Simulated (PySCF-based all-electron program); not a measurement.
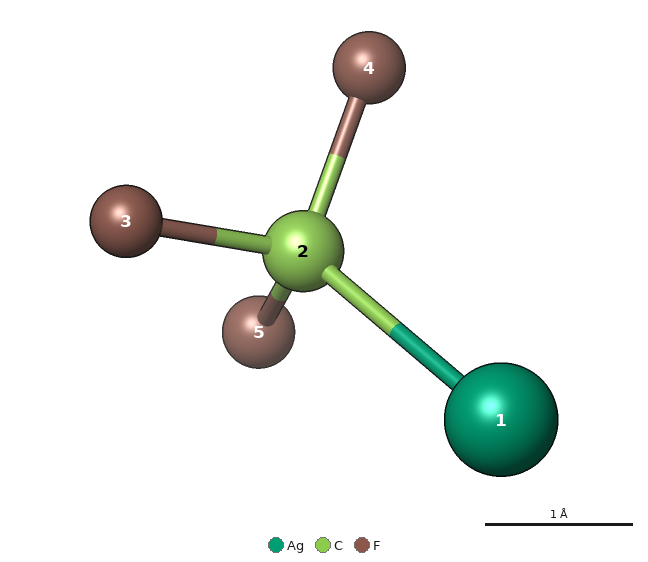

The picture comes from a calculation with PySCF-based all-electron program.

The view is orthographic, and the bar gives the scale. The species is neutral and a spin singlet. Geometry: a fixed input geometry, not necessarily a minimum.

Write Cartesian coordinates in Å in the frame of the picture: x to the right, y up, z towards the viewer, origin at the mean of the atomic positions.

```xyz
5
CAgF3
Ag   1.30  -1.10   1.11
C   -0.06   0.05  -0.05
F   -1.27   0.25   0.55
F    0.39   1.30  -0.35
F   -0.36  -0.50  -1.26
```
